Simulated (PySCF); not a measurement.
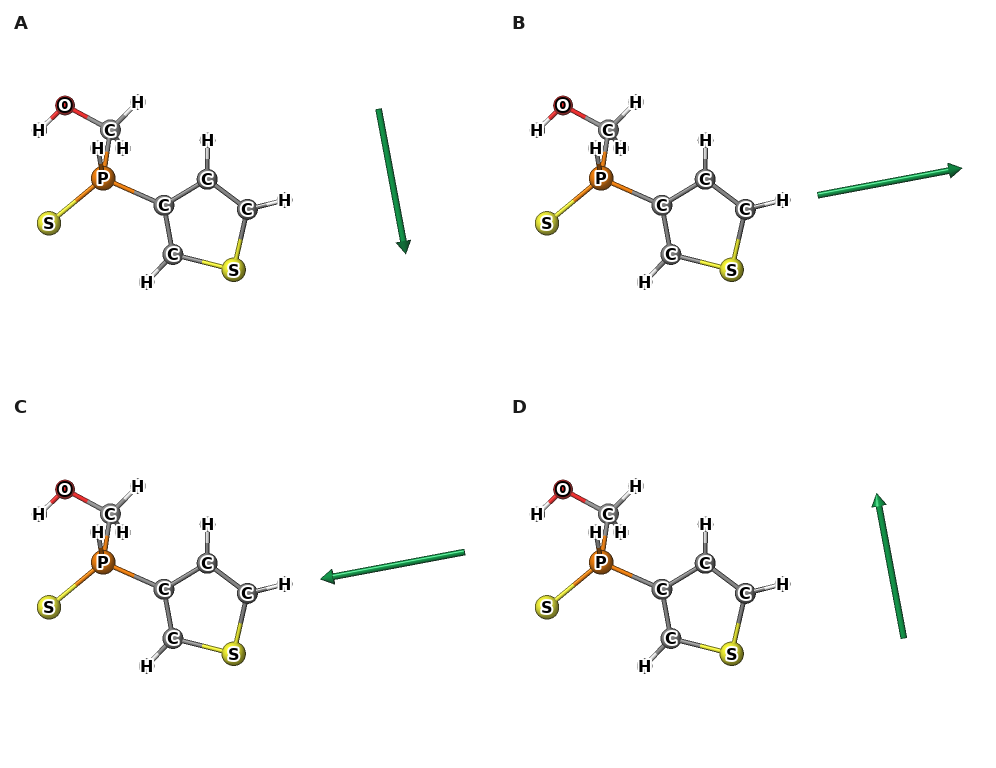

The same molecule four times, each with an arrow. The geometry was computed by an optimisation with GFN2-xTB. No frequency run is at hand to confirm it as a minimum. Properties computed with PBE0/pcSseg-1, gas phase (PySCF 2.14.0).

**Which arrow points along the dipole moment, from the negative to the positive end?**

B. The dipole moment is 4.29 D.

The geometry is semi-empirical. Around P such bond lengths and angles can be off by a tenth of an ångström or more and by several degrees, and values that hang on the shape move with them.

The PBE0/pcSseg-1 NMR shielding run behind this (16 atoms in its input) took 1.7 min of wall time on one thread (processor not recorded).
